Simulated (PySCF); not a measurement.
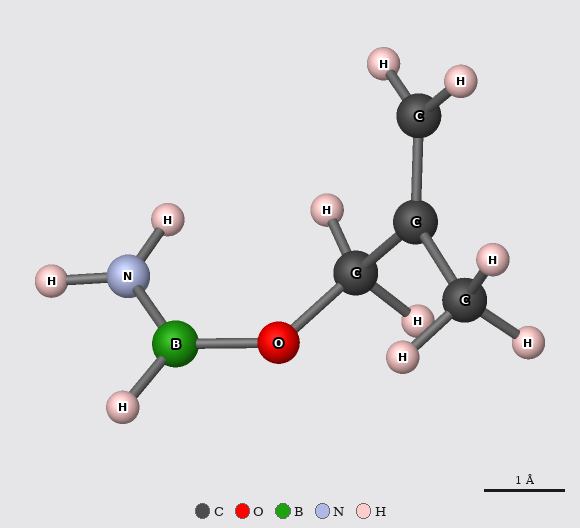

C$_{4}$H$_{10}$BNO, before the relaxation. The picture is a ball-and-stick view, seen at a tilt.

The start comes from GFN2-xTB. Its atoms were then displaced at random by about 0.01 Å.

All numbers below come from PySCF, PBE0-D3(BJ)/def2-SVP geometry optimisation, gas phase.

```xyz
17

C    -1.2955   -1.1621    1.4989
C    -1.1895   -0.1940    0.5788
C    -1.9908    1.0803    0.5810
C    -0.1681   -0.3103   -0.5637
O     0.6857    0.7755   -0.5627
B     2.0296    0.7249   -0.5992
N     2.8108   -0.4506   -0.6917
H    -0.7187   -2.0374    1.4650
H    -2.0219   -1.0405    2.3239
H    -1.2896    1.9237    0.5229
H    -2.6446    1.1127   -0.2645
H    -2.5566    1.1753    1.5027
H    -0.7782   -0.2769   -1.5239
H     0.3101   -1.2675   -0.4854
H     2.5697    1.7492   -0.5628
H     3.8030   -0.4209   -0.7109
H     2.4280   -1.3696   -0.7249
```

Q: Where does the relaxation end?

A: H16 moves most after the best rigid fit: 1.02 Å. By element the largest moves are H 1.02 Å, O 0.67 Å, N 0.62 Å, C 0.59 Å, B 0.14 Å. Some distances before and after: B6–H15 1.159 → 1.210 Å, C1–H8 1.049 → 1.094 Å, C3–H11 1.069 → 1.103 Å, C2–C4 1.537 → 1.504 Å. Bond angles that change, for instance: C4–O5–B6 126.0° → 121.7°, O5–C4–H14 115.2° → 111.1°, C2–C4–H13 105.6° → 108.7°. Among other motions, groups turn about C4–O5 by about 50°. Over 13 geometry steps the energy falls by 0.252 eV.

The structure at the end:

```xyz
17

C    -1.6439   -1.1573    1.5798
C    -1.2026   -0.2238    0.7310
C    -1.9303    1.0541    0.4564
C     0.0754   -0.4228   -0.0357
O     0.8935    0.7140    0.0746
B     2.1254    0.7707   -0.5132
N     2.6712   -0.2817   -1.2664
H    -1.0716   -2.0695    1.7721
H    -2.5939   -1.0433    2.1091
H    -1.2885    1.9123    0.7090
H    -2.1702    1.1477   -0.6164
H    -2.8637    1.1228    1.0316
H    -0.1744   -0.6009   -1.1027
H     0.5955   -1.3252    0.3351
H     2.7562    1.7917   -0.3621
H     3.5882   -0.2084   -1.6823
H     2.2173   -1.1687   -1.4364
```

After the run, drawn alike:

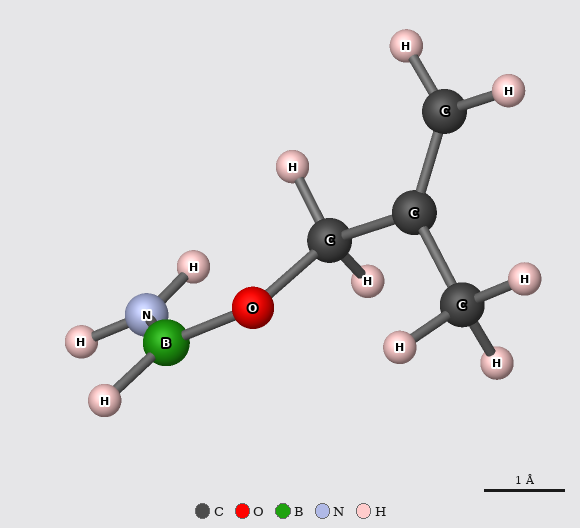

Time and hardware: the PBE0-D3(BJ)/def2-SVP geometry optimisation behind this (17 atoms in its input) needed 2.4 min on one thread of Intel Xeon Platinum 8259CL, with a peak memory of 0.6 GiB. The host was shared with other jobs, which can slow a run.
